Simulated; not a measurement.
Molecular dynamics, with input and output: BNH5F (part 1 of 4)

The run: molecular dynamics of BNH5F. Method and program: RKS LDA/6-31G*.

It belongs to a series of runs on one base structure; here: dynamics from the highest image of the converged band. Figures and captions count atoms from 1; the log counts them from 0 in places.

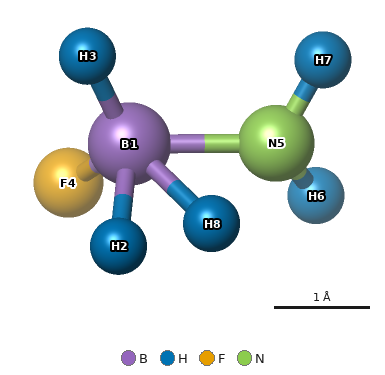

Fig. 1: The structure as given in the input (ball-and-stick view, seen at a tilt; atoms are numbered from 1 in the order of the input). Bond lengths as drawn: B–F 1.35 Å, B–H 1.21 to 1.44 Å, B–N 1.55 Å and H–N 1.02 Å.

**Input file**
```yaml
crystal:
  periodic: [false, false, false]
  atoms:
    - { symbol: B, position_ang: [-2.6e-05, -0.355121, 0.101225] }
    - { symbol: H, position_ang: [-0.34973, 0.288346, 1.325438] }
    - { symbol: H, position_ang: [1.051607, 0.190048, -0.162404] }
    - { symbol: F, position_ang: [-1.065591, -0.198164, -0.715491] }
    - { symbol: "N", position_ang: [0.196741, -1.767377, 0.697796] }
    - { symbol: H, position_ang: [-0.617445, -2.38734, 0.662644] }
    - { symbol: H, position_ang: [1.077386, -2.255123, 0.51996] }
    - { symbol: H, position_ang: [-0.089741, -0.678867, 1.50323] }
basis:
  gaussian: { orbitals: "6-31G*" }
hamiltonian:
  xc: lda
md:
  timestep: 0.5
  n_steps: 200
  ensemble: nve
  temperature: 300.0
  initial_velocities: maxwell_boltzmann
  seed: 10780
```

Command:
```bash
dft run input.yaml --threads 1 --pin off --max-ram 2048MiB --backend cpu --events-out ev --progress --plain --runs-dir out
```

**What the program printed**
```
Engine: dft, aarch64-unknown-linux-gnu
Functional definition: SPW92
  exchange = slater_x
  correlation = pw_c
681 factors; their error is unknown
mean field evaluation 1: about -4919.7657 eV, gradient 5.8e1 eV
mean field evaluation 2: about -4903.5304 eV, gradient 1.0e2 eV
mean field evaluation 4: about -4926.1839 eV, gradient 5.3e0 eV
mean field evaluation 8: about -4926.1977 eV, gradient 2.2e-1 eV
mean field -4926.19782748 eV, -181.0344310630 hartree, gradient 5.6e-5 eV, S^2 0.000000; 0 other end points of the search recorded, 0 dependent functions left out
the calculation of the forces begins
reference -4926.19784804 eV, -181.0344318186 hartree; 13, 13 occupied and 42, 42 virtual orbitals, 681 factors
md step     0: t =     0.00 fs  T =   300.0 K  F+E_penalty+E_count = -4926.19782748 eV  E_kin = 0.232668 eV  conserved = -4925.96515948 eV  (24 SCF iters)
these checks for a lower state are left out or cut short: starts, cluster_reference, orbital_swaps, neighbouring_geometries, increment
681 factors; their error is unknown
mean field evaluation 16: about -4926.2312 eV, gradient 7.4e-1 eV
mean field -4926.19352348 eV, -181.0342728940 hartree, gradient 2.0e-5 eV, S^2 0.000000; 0 other end points of the search recorded, 0 dependent functions left out
the calculation of the forces begins
reference -4926.19354408 eV, -181.0342736511 hartree; 13, 13 occupied and 42, 42 virtual orbitals, 681 factors
md step     1: t =     0.50 fs  T =   294.5 K  F+E_penalty+E_count = -4926.19352348 eV  E_kin = 0.228418 eV  conserved = -4925.96510569 eV  (29 SCF iters)
[... from here on the SCF iterations and repeated set-up lines of each step are left out, up to the last step ...]
md step     2: t =     1.00 fs  T =   278.8 K  F+E_penalty+E_count = -4926.18114500 eV  E_kin = 0.216213 eV  conserved = -4925.96493168 eV  (29 SCF iters)
md step     3: t =     1.50 fs  T =   256.3 K  F+E_penalty+E_count = -4926.16344816 eV  E_kin = 0.198754 eV  conserved = -4925.96469452 eV  (29 SCF iters)
md step     4: t =     2.00 fs  T =   231.7 K  F+E_penalty+E_count = -4926.14416109 eV  E_kin = 0.179686 eV  conserved = -4925.96447520 eV  (29 SCF iters)
md step     5: t =     2.50 fs  T =   209.4 K  F+E_penalty+E_count = -4926.12673619 eV  E_kin = 0.162396 eV  conserved = -4925.96434025 eV  (29 SCF iters)
md step     6: t =     3.00 fs  T =   192.2 K  F+E_penalty+E_count = -4926.11333136 eV  E_kin = 0.149024 eV  conserved = -4925.96430716 eV  (29 SCF iters)
md step     7: t =     3.50 fs  T =   180.8 K  F+E_penalty+E_count = -4926.10453205 eV  E_kin = 0.140191 eV  conserved = -4925.96434067 eV  (29 SCF iters)
md step     8: t =     4.00 fs  T =   174.7 K  F+E_penalty+E_count = -4926.09987093 eV  E_kin = 0.135489 eV  conserved = -4925.96438208 eV  (29 SCF iters)
md step     9: t =     4.50 fs  T =   173.2 K  F+E_penalty+E_count = -4926.09871790 eV  E_kin = 0.134332 eV  conserved = -4925.96438612 eV  (29 SCF iters)
md step    10: t =     5.00 fs  T =   176.2 K  F+E_penalty+E_count = -4926.10098678 eV  E_kin = 0.136646 eV  conserved = -4925.96434053 eV  (29 SCF iters)
md step    11: t =     5.50 fs  T =   184.5 K  F+E_penalty+E_count = -4926.10735462 eV  E_kin = 0.143093 eV  conserved = -4925.96426149 eV  (29 SCF iters)
md step    12: t =     6.00 fs  T =   199.7 K  F+E_penalty+E_count = -4926.11903893 eV  E_kin = 0.154861 eV  conserved = -4925.96417810 eV  (27 SCF iters)
md step    13: t =     6.50 fs  T =   223.4 K  F+E_penalty+E_count = -4926.13736457 eV  E_kin = 0.173247 eV  conserved = -4925.96411746 eV  (27 SCF iters)
md step    14: t =     7.00 fs  T =   256.9 K  F+E_penalty+E_count = -4926.16335033 eV  E_kin = 0.199252 eV  conserved = -4925.96409822 eV  (28 SCF iters)
md step    15: t =     7.50 fs  T =   300.8 K  F+E_penalty+E_count = -4926.19743447 eV  E_kin = 0.233304 eV  conserved = -4925.96413022 eV  (27 SCF iters)
md step    16: t =     8.00 fs  T =   354.8 K  F+E_penalty+E_count = -4926.23935111 eV  E_kin = 0.275131 eV  conserved = -4925.96421970 eV  (25 SCF iters)
md step    17: t =     8.50 fs  T =   417.4 K  F+E_penalty+E_count = -4926.28809450 eV  E_kin = 0.323721 eV  conserved = -4925.96437311 eV  (28 SCF iters)
md step    18: t =     9.00 fs  T =   486.5 K  F+E_penalty+E_count = -4926.34191038 eV  E_kin = 0.377315 eV  conserved = -4925.96459502 eV  (27 SCF iters)
md step    19: t =     9.50 fs  T =   558.9 K  F+E_penalty+E_count = -4926.39834778 eV  E_kin = 0.433479 eV  conserved = -4925.96486864 eV  (29 SCF iters)
md step    20: t =    10.00 fs  T =   631.2 K  F+E_penalty+E_count = -4926.45462698 eV  E_kin = 0.489509 eV  conserved = -4925.96511828 eV  (29 SCF iters)
md step    21: t =    10.50 fs  T =   700.9 K  F+E_penalty+E_count = -4926.50879656 eV  E_kin = 0.543612 eV  conserved = -4925.96518443 eV  (28 SCF iters)
md step    22: t =    11.00 fs  T =   769.8 K  F+E_penalty+E_count = -4926.56190104 eV  E_kin = 0.597011 eV  conserved = -4925.96489019 eV  (28 SCF iters)
md step    23: t =    11.50 fs  T =   845.6 K  F+E_penalty+E_count = -4926.62004942 eV  E_kin = 0.655784 eV  conserved = -4925.96426511 eV  (27 SCF iters)
md step    24: t =    12.00 fs  T =   940.6 K  F+E_penalty+E_count = -4926.69329177 eV  E_kin = 0.729525 eV  conserved = -4925.96376632 eV  (28 SCF iters)
md step    25: t =    12.50 fs  T =  1063.4 K  F+E_penalty+E_count = -4926.78876215 eV  E_kin = 0.824699 eV  conserved = -4925.96406268 eV  (27 SCF iters)
md step    26: t =    13.00 fs  T =  1207.2 K  F+E_penalty+E_count = -4926.90160388 eV  E_kin = 0.936261 eV  conserved = -4925.96534323 eV  (28 SCF iters)
md step    27: t =    13.50 fs  T =  1348.6 K  F+E_penalty+E_count = -4927.01294037 eV  E_kin = 1.045958 eV  conserved = -4925.96698287 eV  (29 SCF iters)
md step    28: t =    14.00 fs  T =  1458.1 K  F+E_penalty+E_count = -4927.09897390 eV  E_kin = 1.130878 eV  conserved = -4925.96809556 eV  (29 SCF iters)
md step    29: t =    14.50 fs  T =  1515.5 K  F+E_penalty+E_count = -4927.14364170 eV  E_kin = 1.175379 eV  conserved = -4925.96826242 eV  (29 SCF iters)
md step    30: t =    15.00 fs  T =  1517.9 K  F+E_penalty+E_count = -4927.14485515 eV  E_kin = 1.177202 eV  conserved = -4925.96765273 eV  (28 SCF iters)
md step    31: t =    15.50 fs  T =  1477.2 K  F+E_penalty+E_count = -4927.11235509 eV  E_kin = 1.145682 eV  conserved = -4925.96667296 eV  (29 SCF iters)
md step    32: t =    16.00 fs  T =  1413.3 K  F+E_penalty+E_count = -4927.06178342 eV  E_kin = 1.096113 eV  conserved = -4925.96567040 eV  (28 SCF iters)
md step    33: t =    16.50 fs  T =  1346.7 K  F+E_penalty+E_count = -4927.00930674 eV  E_kin = 1.044454 eV  conserved = -4925.96485289 eV  (28 SCF iters)
md step    34: t =    17.00 fs  T =  1294.5 K  F+E_penalty+E_count = -4926.96824000 eV  E_kin = 1.003925 eV  conserved = -4925.96431464 eV  (25 SCF iters)
md step    35: t =    17.50 fs  T =  1267.9 K  F+E_penalty+E_count = -4926.94741864 eV  E_kin = 0.983336 eV  conserved = -4925.96408254 eV  (27 SCF iters)
md step    36: t =    18.00 fs  T =  1272.0 K  F+E_penalty+E_count = -4926.95067644 eV  E_kin = 0.986530 eV  conserved = -4925.96414628 eV  (27 SCF iters)
md step    37: t =    18.50 fs  T =  1305.5 K  F+E_penalty+E_count = -4926.97696390 eV  E_kin = 1.012490 eV  conserved = -4925.96447371 eV  (27 SCF iters)
md step    38: t =    19.00 fs  T =  1361.4 K  F+E_penalty+E_count = -4927.02086325 eV  E_kin = 1.055845 eV  conserved = -4925.96501776 eV  (27 SCF iters)
md step    39: t =    19.50 fs  T =  1428.2 K  F+E_penalty+E_count = -4927.07337938 eV  E_kin = 1.107661 eV  conserved = -4925.96571882 eV  (27 SCF iters)
md step    40: t =    20.00 fs  T =  1491.2 K  F+E_penalty+E_count = -4927.12298725 eV  E_kin = 1.156496 eV  conserved = -4925.96649160 eV  (27 SCF iters)
md step    41: t =    20.50 fs  T =  1534.3 K  F+E_penalty+E_count = -4927.15713665 eV  E_kin = 1.189945 eV  conserved = -4925.96719140 eV  (27 SCF iters)
md step    42: t =    21.00 fs  T =  1543.6 K  F+E_penalty+E_count = -4927.16469590 eV  E_kin = 1.197118 eV  conserved = -4925.96757802 eV  (27 SCF iters)
md step    43: t =    21.50 fs  T =  1511.7 K  F+E_penalty+E_count = -4927.13975555 eV  E_kin = 1.172402 eV  conserved = -4925.96735331 eV  (27 SCF iters)
md step    44: t =    22.00 fs  T =  1443.7 K  F+E_penalty+E_count = -4927.08602144 eV  E_kin = 1.119649 eV  conserved = -4925.96637228 eV  (27 SCF iters)
md step    45: t =    22.50 fs  T =  1358.5 K  F+E_penalty+E_count = -4927.01858217 eV  E_kin = 1.053623 eV  conserved = -4925.96495952 eV  (27 SCF iters)
md step    46: t =    23.00 fs  T =  1282.7 K  F+E_penalty+E_count = -4926.95873439 eV  E_kin = 0.994814 eV  conserved = -4925.96392056 eV  (26 SCF iters)
md step    47: t =    23.50 fs  T =  1235.6 K  F+E_penalty+E_count = -4926.92221027 eV  E_kin = 0.958286 eV  conserved = -4925.96392401 eV  (27 SCF iters)
md step    48: t =    24.00 fs  T =  1218.2 K  F+E_penalty+E_count = -4926.90958406 eV  E_kin = 0.944752 eV  conserved = -4925.96483165 eV  (27 SCF iters)
md step    49: t =    24.50 fs  T =  1214.8 K  F+E_penalty+E_count = -4926.90799635 eV  E_kin = 0.942119 eV  conserved = -4925.96587717 eV  (27 SCF iters)
md step    50: t =    25.00 fs  T =  1206.2 K  F+E_penalty+E_count = -4926.90192324 eV  E_kin = 0.935488 eV  conserved = -4925.96643533 eV  (29 SCF iters)
md step    51: t =    25.50 fs  T =  1181.2 K  F+E_penalty+E_count = -4926.88250582 eV  E_kin = 0.916095 eV  conserved = -4925.96641033 eV  (29 SCF iters)
md step    52: t =    26.00 fs  T =  1139.2 K  F+E_penalty+E_count = -4926.84953613 eV  E_kin = 0.883492 eV  conserved = -4925.96604453 eV  (28 SCF iters)
md step    53: t =    26.50 fs  T =  1086.5 K  F+E_penalty+E_count = -4926.80825290 eV  E_kin = 0.842649 eV  conserved = -4925.96560378 eV  (24 SCF iters)
md step    54: t =    27.00 fs  T =  1031.7 K  F+E_penalty+E_count = -4926.76538586 eV  E_kin = 0.800150 eV  conserved = -4925.96523585 eV  (28 SCF iters)
md step    55: t =    27.50 fs  T =   982.2 K  F+E_penalty+E_count = -4926.72673891 eV  E_kin = 0.761756 eV  conserved = -4925.96498324 eV  (28 SCF iters)
md step    56: t =    28.00 fs  T =   943.2 K  F+E_penalty+E_count = -4926.69633234 eV  E_kin = 0.731488 eV  conserved = -4925.96484447 eV  (29 SCF iters)
md step    57: t =    28.50 fs  T =   917.3 K  F+E_penalty+E_count = -4926.67627472 eV  E_kin = 0.711451 eV  conserved = -4925.96482412 eV  (29 SCF iters)
md step    58: t =    29.00 fs  T =   904.7 K  F+E_penalty+E_count = -4926.66664000 eV  E_kin = 0.701688 eV  conserved = -4925.96495243 eV  (28 SCF iters)
md step    59: t =    29.50 fs  T =   902.3 K  F+E_penalty+E_count = -4926.66505884 eV  E_kin = 0.699787 eV  conserved = -4925.96527143 eV  (28 SCF iters)
md step    60: t =    30.00 fs  T =   903.2 K  F+E_penalty+E_count = -4926.66624677 eV  E_kin = 0.700464 eV  conserved = -4925.96578320 eV  (29 SCF iters)
md step    61: t =    30.50 fs  T =   897.3 K  F+E_penalty+E_count = -4926.66226253 eV  E_kin = 0.695898 eV  conserved = -4925.96636435 eV  (29 SCF iters)
md step    62: t =    31.00 fs  T =   874.2 K  F+E_penalty+E_count = -4926.64470724 eV  E_kin = 0.678005 eV  conserved = -4925.96670248 eV  (29 SCF iters)
md step    63: t =    31.50 fs  T =   829.3 K  F+E_penalty+E_count = -4926.60956981 eV  E_kin = 0.643178 eV  conserved = -4925.96639218 eV  (28 SCF iters)
md step    64: t =    32.00 fs  T =   770.6 K  F+E_penalty+E_count = -4926.56293150 eV  E_kin = 0.597619 eV  conserved = -4925.96531215 eV  (28 SCF iters)
md step    65: t =    32.50 fs  T =   719.3 K  F+E_penalty+E_count = -4926.52192751 eV  E_kin = 0.557881 eV  conserved = -4925.96404674 eV  (27 SCF iters)
md step    66: t =    33.00 fs  T =   698.7 K  F+E_penalty+E_count = -4926.50552140 eV  E_kin = 0.541873 eV  conserved = -4925.96364877 eV  (27 SCF iters)
md step    67: t =    33.50 fs  T =   715.2 K  F+E_penalty+E_count = -4926.51927231 eV  E_kin = 0.554680 eV  conserved = -4925.96459182 eV  (27 SCF iters)
md step    68: t =    34.00 fs  T =   751.1 K  F+E_penalty+E_count = -4926.54871573 eV  E_kin = 0.582528 eV  conserved = -4925.96618751 eV  (27 SCF iters)
md step    69: t =    34.50 fs  T =   776.0 K  F+E_penalty+E_count = -4926.56916989 eV  E_kin = 0.601828 eV  conserved = -4925.96734229 eV  (27 SCF iters)
md step    70: t =    35.00 fs  T =   766.2 K  F+E_penalty+E_count = -4926.56177454 eV  E_kin = 0.594231 eV  conserved = -4925.96754377 eV  (27 SCF iters)
md step    71: t =    35.50 fs  T =   715.4 K  F+E_penalty+E_count = -4926.52180974 eV  E_kin = 0.554842 eV  conserved = -4925.96696726 eV  (24 SCF iters)
md step    72: t =    36.00 fs  T =   632.9 K  F+E_penalty+E_count = -4926.45688994 eV  E_kin = 0.490859 eV  conserved = -4925.96603142 eV  (27 SCF iters)
md step    73: t =    36.50 fs  T =   536.2 K  F+E_penalty+E_count = -4926.38091655 eV  E_kin = 0.415848 eV  conserved = -4925.96506874 eV  (27 SCF iters)
md step    74: t =    37.00 fs  T =   444.3 K  F+E_penalty+E_count = -4926.30880751 eV  E_kin = 0.344545 eV  conserved = -4925.96426244 eV  (27 SCF iters)
md step    75: t =    37.50 fs  T =   373.4 K  F+E_penalty+E_count = -4926.25331553 eV  E_kin = 0.289606 eV  conserved = -4925.96370960 eV  (26 SCF iters)
md step    76: t =    38.00 fs  T =   334.9 K  F+E_penalty+E_count = -4926.22322396 eV  E_kin = 0.259740 eV  conserved = -4925.96348399 eV  (26 SCF iters)
md step    77: t =    38.50 fs  T =   333.2 K  F+E_penalty+E_count = -4926.22205806 eV  E_kin = 0.258406 eV  conserved = -4925.96365216 eV  (27 SCF iters)
md step    78: t =    39.00 fs  T =   364.7 K  F+E_penalty+E_count = -4926.24708496 eV  E_kin = 0.282844 eV  conserved = -4925.96424068 eV  (28 SCF iters)
md step    79: t =    39.50 fs  T =   417.6 K  F+E_penalty+E_count = -4926.28908223 eV  E_kin = 0.323908 eV  conserved = -4925.96517378 eV  (28 SCF iters)
md step    80: t =    40.00 fs  T =   474.0 K  F+E_penalty+E_count = -4926.33379664 eV  E_kin = 0.367589 eV  conserved = -4925.96620720 eV  (28 SCF iters)
md step    81: t =    40.50 fs  T =   514.6 K  F+E_penalty+E_count = -4926.36599267 eV  E_kin = 0.399080 eV  conserved = -4925.96691281 eV  (27 SCF iters)
md step    82: t =    41.00 fs  T =   527.7 K  F+E_penalty+E_count = -4926.37609172 eV  E_kin = 0.409278 eV  conserved = -4925.96681390 eV  (27 SCF iters)
md step    83: t =    41.50 fs  T =   517.4 K  F+E_penalty+E_count = -4926.36705471 eV  E_kin = 0.401304 eV  conserved = -4925.96575119 eV  (27 SCF iters)
md step    84: t =    42.00 fs  T =   505.1 K  F+E_penalty+E_count = -4926.35600900 eV  E_kin = 0.391732 eV  conserved = -4925.96427692 eV  (27 SCF iters)
md step    85: t =    42.50 fs  T =   518.3 K  F+E_penalty+E_count = -4926.36544799 eV  E_kin = 0.401980 eV  conserved = -4925.96346830 eV  (27 SCF iters)
md step    86: t =    43.00 fs  T =   571.8 K  F+E_penalty+E_count = -4926.40744041 eV  E_kin = 0.443467 eV  conserved = -4925.96397298 eV  (27 SCF iters)
md step    87: t =    43.50 fs  T =   656.3 K  F+E_penalty+E_count = -4926.47435383 eV  E_kin = 0.508997 eV  conserved = -4925.96535709 eV  (27 SCF iters)
md step    88: t =    44.00 fs  T =   745.7 K  F+E_penalty+E_count = -4926.54496460 eV  E_kin = 0.578310 eV  conserved = -4925.96665420 eV  (27 SCF iters)
md step    89: t =    44.50 fs  T =   814.0 K  F+E_penalty+E_count = -4926.59859041 eV  E_kin = 0.631316 eV  conserved = -4925.96727427 eV  (24 SCF iters)
md step    90: t =    45.00 fs  T =   847.4 K  F+E_penalty+E_count = -4926.62444212 eV  E_kin = 0.657228 eV  conserved = -4925.96721423 eV  (27 SCF iters)
md step    91: t =    45.50 fs  T =   845.4 K  F+E_penalty+E_count = -4926.62242357 eV  E_kin = 0.655684 eV  conserved = -4925.96673959 eV  (27 SCF iters)
md step    92: t =    46.00 fs  T =   816.6 K  F+E_penalty+E_count = -4926.59943137 eV  E_kin = 0.633323 eV  conserved = -4925.96610795 eV  (27 SCF iters)
md step    93: t =    46.50 fs  T =   773.4 K  F+E_penalty+E_count = -4926.56531401 eV  E_kin = 0.599821 eV  conserved = -4925.96549325 eV  (27 SCF iters)
md step    94: t =    47.00 fs  T =   728.4 K  F+E_penalty+E_count = -4926.52993023 eV  E_kin = 0.564923 eV  conserved = -4925.96500728 eV  (27 SCF iters)
md step    95: t =    47.50 fs  T =   691.7 K  F+E_penalty+E_count = -4926.50118516 eV  E_kin = 0.536458 eV  conserved = -4925.96472690 eV  (28 SCF iters)
md step    96: t =    48.00 fs  T =   669.2 K  F+E_penalty+E_count = -4926.48369373 eV  E_kin = 0.518989 eV  conserved = -4925.96470427 eV  (27 SCF iters)
md step    97: t =    48.50 fs  T =   661.4 K  F+E_penalty+E_count = -4926.47793186 eV  E_kin = 0.512972 eV  conserved = -4925.96496035 eV  (29 SCF iters)
md step    98: t =    49.00 fs  T =   663.4 K  F+E_penalty+E_count = -4926.47997849 eV  E_kin = 0.514516 eV  conserved = -4925.96546285 eV  (29 SCF iters)
md step    99: t =    49.50 fs  T =   665.4 K  F+E_penalty+E_count = -4926.48218506 eV  E_kin = 0.516096 eV  conserved = -4925.96608903 eV  (30 SCF iters)
md step   100: t =    50.00 fs  T =   655.9 K  F+E_penalty+E_count = -4926.47530725 eV  E_kin = 0.508718 eV  conserved = -4925.96658916 eV  (29 SCF iters)
md step   101: t =    50.50 fs  T =   626.5 K  F+E_penalty+E_count = -4926.45252129 eV  E_kin = 0.485909 eV  conserved = -4925.96661184 eV  (30 SCF iters)
md step   102: t =    51.00 fs  T =   578.7 K  F+E_penalty+E_count = -4926.41470156 eV  E_kin = 0.448814 eV  conserved = -4925.96588744 eV  (29 SCF iters)
md step   103: t =    51.50 fs  T =   527.9 K  F+E_penalty+E_count = -4926.37402081 eV  E_kin = 0.409456 eV  conserved = -4925.96456483 eV  (30 SCF iters)
md step   104: t =    52.00 fs  T =   499.9 K  F+E_penalty+E_count = -4926.35109526 eV  E_kin = 0.387723 eV  conserved = -4925.96337201 eV  (29 SCF iters)
md step   105: t =    52.50 fs  T =   516.8 K  F+E_penalty+E_count = -4926.36395625 eV  E_kin = 0.400801 eV  conserved = -4925.96315475 eV  (29 SCF iters)
md step   106: t =    53.00 fs  T =   582.4 K  F+E_penalty+E_count = -4926.41579524 eV  E_kin = 0.451713 eV  conserved = -4925.96408249 eV  (25 SCF iters)
md step   107: t =    53.50 fs  T =   679.4 K  F+E_penalty+E_count = -4926.49246537 eV  E_kin = 0.526947 eV  conserved = -4925.96551832 eV  (27 SCF iters)
md step   108: t =    54.00 fs  T =   779.9 K  F+E_penalty+E_count = -4926.57156022 eV  E_kin = 0.604860 eV  conserved = -4925.96670049 eV  (27 SCF iters)
```

Cost: the LDA/6-31G* dynamics run behind this (8 atoms in its input) took 2.5 min on one thread of Arm Neoverse V1, with a peak memory of 0.092 GiB. The host was shared with other jobs. The program was a development build.
